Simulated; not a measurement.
## Run report: CH3F2Si, geometry relaxation

CH3F2Si, multiplicity 2, computed with PBE0/def2-SVP, UKS.

Figures and captions count atoms from 1; the log counts them from 0 in places.

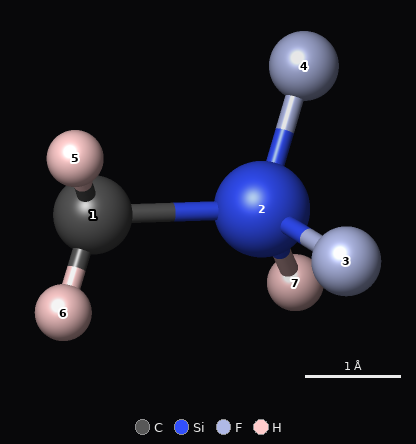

The input geometry (ball-and-stick view, seen at a tilt; atoms are numbered from 1 in the order of the input).

Results in brief

```csv
quantity,value
outcome,converged
total energy,−528.511854 hartree
basis functions,75
largest force,0.002 eV/Å
⟨S²⟩,0.754
SCF solution under orbital rotations,stable
dipole moment,2.27 D
hardware,"1 thread of Arm Neoverse V1, 24 GiB of memory available, shared host"
wall time,36 s
peak memory,0.18 GiB
```

Input
```yaml
basis:
  gaussian:
    orbitals: def2-SVP
crystal:
  periodic: [false, false, false]
  atoms:
    - {symbol: C, position_ang: [-0.387100, 0.881700, -0.174700]}
    - {symbol: Si, position_ang: [0.329300, -0.775200, 0.180600]}
    - {symbol: F, position_ang: [1.916300, -0.678300, 0.226700]}
    - {symbol: F, position_ang: [-0.035400, -1.783900, -0.994000]}
    - {symbol: H, position_ang: [-0.013400, 1.269000, -1.125400]}
    - {symbol: H, position_ang: [-0.122700, 1.591000, 0.613300]}
    - {symbol: H, position_ang: [-0.118100, -1.385700, 1.449000]}
hamiltonian:
  xc: pbe0
relax: {}
total_charge: 0
magnetization:
  spin_polarized: true
  initial_magnetization: 1
```

Launch command:
```bash
dft run run.yaml --threads 1 --pin off --max-ram 3480MiB --events-out events.jsonl --progress --plain --runs-dir runs
```

Log
```
The last accepted step is kept in runs//last_step.txt (removed where the run ends without a failure and the disk answers)
Functional definition: PBE0
  name "PBE0"
  parameter a = 0.25
  parameter kappa = 0.804
  parameter beta = 0.06672455060314922
  exchange = (1 - a)*pbe_x(kappa = kappa, mu = beta*pi^2/3) + a*exact_x
  correlation = pbe_c(beta = beta)
768 factors; integrals over basis functions are off by at most 4.5e-4 eV
mean field evaluation 1: about -14377.7190 eV, gradient 3.1e1 eV
mean field evaluation 2: about -14376.4344 eV, gradient 3.8e1 eV
mean field evaluation 4: about -14381.1629 eV, gradient 9.9e-1 eV
mean field evaluation 8: about -14381.1743 eV, gradient 4.9e-2 eV
mean field evaluation 16: about -14381.1743 eV, gradient 5.3e-5 eV
mean field -14381.17431655 eV, -528.4984082232 hartree, gradient 5.3e-5 eV, S^2 0.753376; 0 other end points of the search recorded, 0 dependent functions left out
the calculation of the forces begins
reference -14381.17433805 eV, -528.4984090134 hartree; 21, 20 occupied and 54, 55 virtual orbitals, 768 factors
relax step   1: F+E_penalty+E_count = -14381.17431655 eV  Δ(F+E_penalty+E_count) = +0.000e0 eV  max|allowed force component| = 1.696e0 eV/Å  Δτ_max = 0.0000 Å  (27 SCF iters, accepted)
these checks for a lower state are left out or cut short: starts, cluster_reference, orbital_swaps, neighbouring_geometries, increment
768 factors; integrals over basis functions are off by at most 4.7e-4 eV
mean field -14381.42370824 eV, -528.5075731988 hartree, gradient 1.6e-5 eV, S^2 0.753884; 0 other end points of the search recorded, 0 dependent functions left out
the calculation of the forces begins
reference -14381.42373044 eV, -528.5075740144 hartree; 21, 20 occupied and 54, 55 virtual orbitals, 768 factors
relax step   2: F+E_penalty+E_count = -14381.42370824 eV  Δ(F+E_penalty+E_count) = -2.494e-1 eV  max|allowed force component| = 1.095e0 eV/Å  Δτ_max = 0.1424 Å  (31 SCF iters, accepted)
these checks for a lower state are left out or cut short: starts, cluster_reference, orbital_swaps, neighbouring_geometries, increment
768 factors; integrals over basis functions are off by at most 4.7e-4 eV
mean field -14381.48005507 eV, -528.5096439067 hartree, gradient 1.9e-5 eV, S^2 0.753644; 0 other end points of the search recorded, 0 dependent functions left out
the calculation of the forces begins
reference -14381.48007695 eV, -528.5096447106 hartree; 21, 20 occupied and 54, 55 virtual orbitals, 768 factors
relax step   3: F+E_penalty+E_count = -14381.48005507 eV  Δ(F+E_penalty+E_count) = -5.635e-2 eV  max|allowed force component| = 5.972e-1 eV/Å  Δτ_max = 0.2000 Å  (31 SCF iters, accepted)
these checks for a lower state are left out or cut short: starts, cluster_reference, orbital_swaps, neighbouring_geometries, increment
768 factors; integrals over basis functions are off by at most 4.8e-4 eV
mean field evaluation 32: about -14381.4327 eV, gradient 2.0e-1 eV
mean field -14381.43989035 eV, -528.5081678804 hartree, gradient 1.2e-5 eV, S^2 0.753888; 0 other end points of the search recorded, 0 dependent functions left out
the calculation of the forces begins
reference -14381.43991248 eV, -528.5081686937 hartree; 21, 20 occupied and 54, 55 virtual orbitals, 768 factors
relax step   4: F+E_penalty+E_count = -14381.43989035 eV  Δ(F+E_penalty+E_count) = +4.016e-2 eV  max|allowed force component| = 7.526e-1 eV/Å  Δτ_max = 0.1999 Å  (31 SCF iters, rejected (line search))
these checks for a lower state are left out or cut short: starts, cluster_reference, orbital_swaps, neighbouring_geometries, increment
768 factors; integrals over basis functions are off by at most 4.6e-4 eV
mean field -14381.53955154 eV, -528.5118303615 hartree, gradient 1.6e-5 eV, S^2 0.753736; 0 other end points of the search recorded, 0 dependent functions left out
the calculation of the forces begins
reference -14381.53957361 eV, -528.5118311725 hartree; 21, 20 occupied and 54, 55 virtual orbitals, 768 factors
relax step   5: F+E_penalty+E_count = -14381.53955154 eV  Δ(F+E_penalty+E_count) = -5.950e-2 eV  max|allowed force component| = 1.076e-1 eV/Å  Δτ_max = 0.0922 Å  (31 SCF iters, accepted)
these checks for a lower state are left out or cut short: starts, cluster_reference, orbital_swaps, neighbouring_geometries, increment
768 factors; integrals over basis functions are off by at most 4.6e-4 eV
mean field -14381.54011873 eV, -528.5118512053 hartree, gradient 1.6e-5 eV, S^2 0.753738; 0 other end points of the search recorded, 0 dependent functions left out
the calculation of the forces begins
reference -14381.54014080 eV, -528.5118520164 hartree; 21, 20 occupied and 54, 55 virtual orbitals, 768 factors
relax step   6: F+E_penalty+E_count = -14381.54011873 eV  Δ(F+E_penalty+E_count) = -5.672e-4 eV  max|allowed force component| = 2.176e-2 eV/Å  Δτ_max = 0.0094 Å  (26 SCF iters, accepted)
these checks for a lower state are left out or cut short: starts, cluster_reference, orbital_swaps, neighbouring_geometries, increment
768 factors; integrals over basis functions are off by at most 4.6e-4 eV
mean field -14381.54012286 eV, -528.5118513571 hartree, gradient 1.3e-5 eV, S^2 0.753738; 0 other end points of the search recorded, 0 dependent functions left out
the calculation of the forces begins
reference -14381.54014493 eV, -528.5118521681 hartree; 21, 20 occupied and 54, 55 virtual orbitals, 768 factors
relax step   7: F+E_penalty+E_count = -14381.54012286 eV  Δ(F+E_penalty+E_count) = -4.132e-6 eV  max|allowed force component| = 1.582e-2 eV/Å  Δτ_max = 0.0086 Å  (25 SCF iters, accepted)
these checks for a lower state are left out or cut short: starts, cluster_reference, orbital_swaps, neighbouring_geometries, increment
768 factors; integrals over basis functions are off by at most 4.6e-4 eV
mean field -14381.54016303 eV, -528.5118528332 hartree, gradient 2.5e-5 eV, S^2 0.753739; 0 other end points of the search recorded, 0 dependent functions left out
the calculation of the forces begins
reference -14381.54018510 eV, -528.5118536442 hartree; 21, 20 occupied and 54, 55 virtual orbitals, 768 factors
relax step   8: F+E_penalty+E_count = -14381.54016303 eV  Δ(F+E_penalty+E_count) = -4.017e-5 eV  max|allowed force component| = 1.673e-3 eV/Å  Δτ_max = 0.0047 Å  (24 SCF iters, accepted)
768 factors; integrals over basis functions are off by at most 4.6e-4 eV
mean field evaluation 64: about -14381.5402 eV, gradient 2.5e-5 eV
```

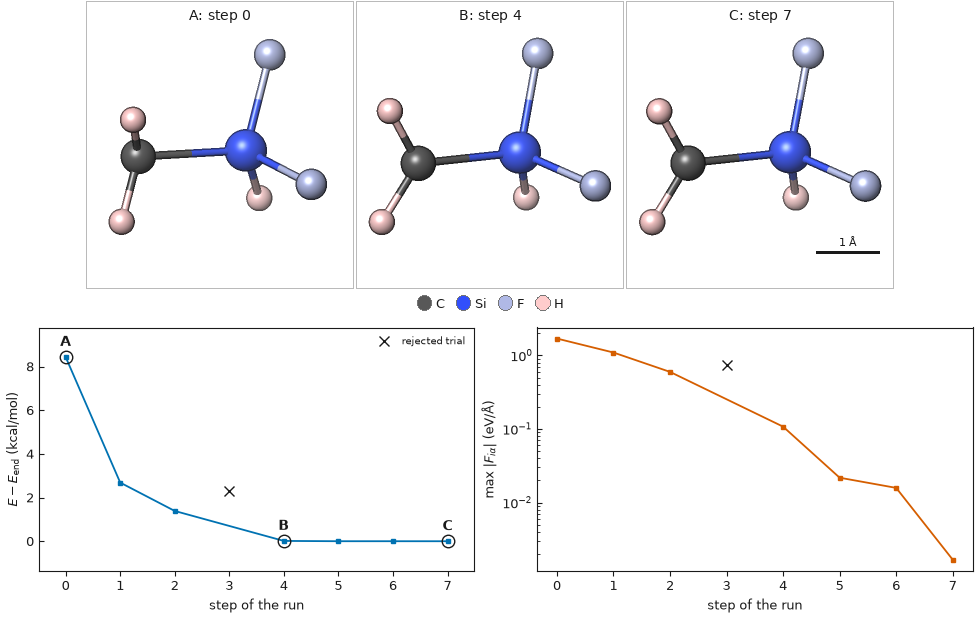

Frames of the relaxation (ball-and-stick view, seen at a tilt) above the curves, on which the letters mark them (the first geometry is step 0 here and step 1 in the log).

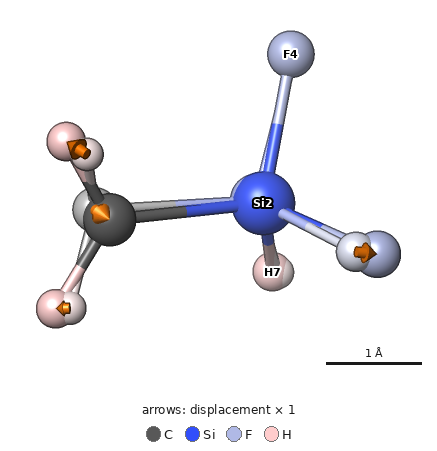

Start (faint) and end (solid) with the displacements as orange arrows, at true length (ball-and-stick view, seen at a tilt). The two geometries are laid on each other by the best rigid fit. After 7 geometry steps the energy has fallen by 8.44 kcal/mol. The largest force component goes from 1.7 to 0.0017 eV/Å. The line search rejected the trial step at point 3 (counted from 0) and went back. The largest move after the best rigid fit is that of H5, 0.31 Å. By element the largest moves are H 0.31 Å, C 0.27 Å, F 0.25 Å, Si 0.08 Å. Among the contacts that change: Si2–F3 1.591 → 1.617 Å, C1–Si2 1.840 → 1.831 Å. Among the angles that change: Si2–C1–H6 110.6° → 122.6°, Si2–C1–H5 110.7° → 122.2°, H5–C1–H6 108.3° → 115.2°. (Atoms are counted from 1 in the order of the input.)

```
mean field -14381.54016303 eV, -528.5118528332 hartree, gradient 2.5e-5 eV, S^2 0.753739; 1 other end points of the search recorded, 0 dependent functions left out
the calculation of the forces begins
reference -14381.54018510 eV, -528.5118536442 hartree; 21, 20 occupied and 54, 55 virtual orbitals, 768 factors
Total energy: -14381.54018510 eV, -528.5118536442 hartree
Atom 0 at    -0.119629     0.926668    -0.162668 Å, force    -0.001023     0.001307    -0.000472 eV/Å
Atom 1 at     0.405326    -0.790600     0.195155 Å, force     0.000472    -0.000695     0.001673 eV/Å
Atom 2 at     2.015049    -0.888790     0.313695 Å, force    -0.000184    -0.000425    -0.000001 eV/Å
Atom 3 at    -0.012055    -1.732704    -1.048583 Å, force     0.000240     0.000770     0.000243 eV/Å
Atom 4 at    -0.312340     1.277120    -1.182467 Å, force    -0.000337    -0.000131     0.000142 eV/Å
Atom 5 at    -0.243505     1.681767     0.621098 Å, force     0.000683    -0.000934    -0.000561 eV/Å
Atom 6 at    -0.163947    -1.354861     1.439270 Å, force     0.000149     0.000108    -0.001024 eV/Å
Dipole moment:    -0.257149     0.365739     0.154181 e Å
```

Trajectory as extended XYZ (Å, eV, eV/Å), 8 frames, from step=1 to step=8
```
7
Properties=species:S:1:pos:R:3:forces:R:3 step=1 energy=-14381.17432
C    -0.3871    0.8817   -0.1747    1.6957  -0.2514   0.1688
Si    0.3293   -0.7752    0.1806   -1.3944   0.0185   0.7051
F     1.9163   -0.6783    0.2267    0.9898   0.2075  -0.0283
F    -0.0354   -1.7839   -0.9940   -0.1470  -0.5957  -0.7521
H    -0.0134    1.2690   -1.1254   -0.5534   0.2350  -0.4869
H    -0.1227    1.5910    0.6133   -0.6086   0.3838   0.2891
H    -0.1181   -1.3857    1.4490    0.0179   0.0022   0.1043
7
Properties=species:S:1:pos:R:3:forces:R:3 step=2 energy=-14381.42371
C    -0.2501    0.8901   -0.1679    0.7311   1.0949  -0.0645
Si    0.3516   -0.8171    0.1944   -0.5557   0.4737   0.2795
F     1.9525   -0.7675    0.2445    0.5953  -0.0527   0.0147
F    -0.0389   -1.8041   -1.0055   -0.1221  -0.2626  -0.3476
H    -0.1038    1.3432   -1.1889   -0.3448  -0.5159   0.7504
H    -0.2269    1.6863    0.6318   -0.2605  -0.7927  -0.6061
H    -0.1154   -1.4123    1.4671   -0.0433   0.0554  -0.0264
7
Properties=species:S:1:pos:R:3:forces:R:3 step=3 energy=-14381.48005
C    -0.1268    0.9113   -0.1489    0.1976  -0.0942  -0.5972
Si    0.4314   -0.7777    0.1900   -0.0192  -0.4546   0.0230
F     2.0555   -0.8639    0.3300   -0.5899  -0.1281  -0.2547
F    -0.0967   -1.6798   -1.0616    0.5171   0.1338   0.3527
H    -0.2582    1.2163   -1.1967   -0.0886   0.2102   0.2154
H    -0.2810    1.6421    0.6328   -0.1259   0.4524   0.2108
H    -0.1554   -1.3296    1.4298    0.1088  -0.1195   0.0500
7
Properties=species:S:1:pos:R:3:forces:R:3 step=4 energy=-14381.43989 accepted=F
C    -0.1009    0.9689   -0.1931   -0.1909  -0.5845   0.7526
Si    0.3506   -0.7894    0.2264    0.4988  -0.2236  -0.1170
F     1.9729   -0.8470    0.3261   -0.1746   0.0456   0.0530
F    -0.0158   -1.7378   -1.0383   -0.1286   0.1889   0.1674
H    -0.3033    1.3077   -1.2093    0.0153  -0.0603  -0.2006
H    -0.2202    1.7353    0.5849    0.0538  -0.0456  -0.0882
H    -0.1144   -1.5190    1.4788   -0.0738   0.6794  -0.5673
7
Properties=species:S:1:pos:R:3:forces:R:3 step=5 energy=-14381.53955
C    -0.1153    0.9253   -0.1592   -0.0603   0.1076  -0.0291
Si    0.4046   -0.7890    0.2002    0.0621  -0.0645  -0.0880
F     2.0156   -0.8869    0.3109   -0.0228  -0.0123   0.0169
F    -0.0161   -1.7231   -1.0501    0.0088   0.0043   0.0343
H    -0.3085    1.2663   -1.1835    0.0109  -0.0037   0.0415
H    -0.2480    1.6861    0.6184    0.0106  -0.0189  -0.0169
H    -0.1633   -1.3601    1.4389   -0.0094  -0.0126   0.0413
7
Properties=species:S:1:pos:R:3:forces:R:3 step=6 energy=-14381.54012
C    -0.1200    0.9269   -0.1610   -0.0060   0.0168  -0.0216
Si    0.4048   -0.7900    0.1955    0.0030  -0.0218   0.0167
F     2.0145   -0.8878    0.3141    0.0047   0.0008  -0.0020
F    -0.0125   -1.7316   -1.0487    0.0004   0.0053  -0.0050
H    -0.3120    1.2740   -1.1824   -0.0015   0.0024   0.0089
H    -0.2425    1.6853    0.6198    0.0017  -0.0080   0.0007
H    -0.1635   -1.3581    1.4382   -0.0023   0.0045   0.0024
7
Properties=species:S:1:pos:R:3:forces:R:3 step=7 energy=-14381.54012
C    -0.1196    0.9262   -0.1644    0.0011  -0.0002   0.0151
Si    0.4055   -0.7907    0.1950    0.0009   0.0038  -0.0158
F     2.0153   -0.8891    0.3125    0.0001  -0.0001   0.0037
F    -0.0121   -1.7344   -1.0473   -0.0018  -0.0047  -0.0016
H    -0.3110    1.2812   -1.1827    0.0011  -0.0057  -0.0055
H    -0.2453    1.6776    0.6224   -0.0017   0.0089   0.0006
H    -0.1640   -1.3521    1.4400    0.0004  -0.0020   0.0036
7
Properties=species:S:1:pos:R:3:forces:R:3 step=8 energy=-14381.54016
C    -0.1196    0.9267   -0.1627   -0.0010   0.0013  -0.0005
Si    0.4053   -0.7906    0.1952    0.0005  -0.0007   0.0017
F     2.0150   -0.8888    0.3137   -0.0002  -0.0004   0.0000
F    -0.0121   -1.7327   -1.0486    0.0002   0.0008   0.0002
H    -0.3123    1.2771   -1.1825   -0.0003  -0.0001   0.0001
H    -0.2435    1.6818    0.6211    0.0007  -0.0009  -0.0006
H    -0.1639   -1.3549    1.4393    0.0001   0.0001  -0.0010
```

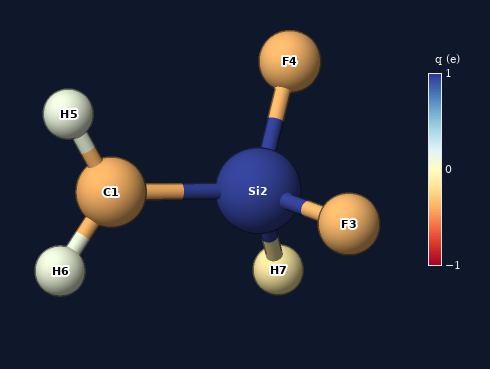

Mulliken charges, as the colour of each atom (ball-and-stick view, seen at a tilt; atoms are numbered from 1 in the order of the input). By element: C −0.36, Si +0.95, F −0.34 and H −0.11 to +0.11 e.
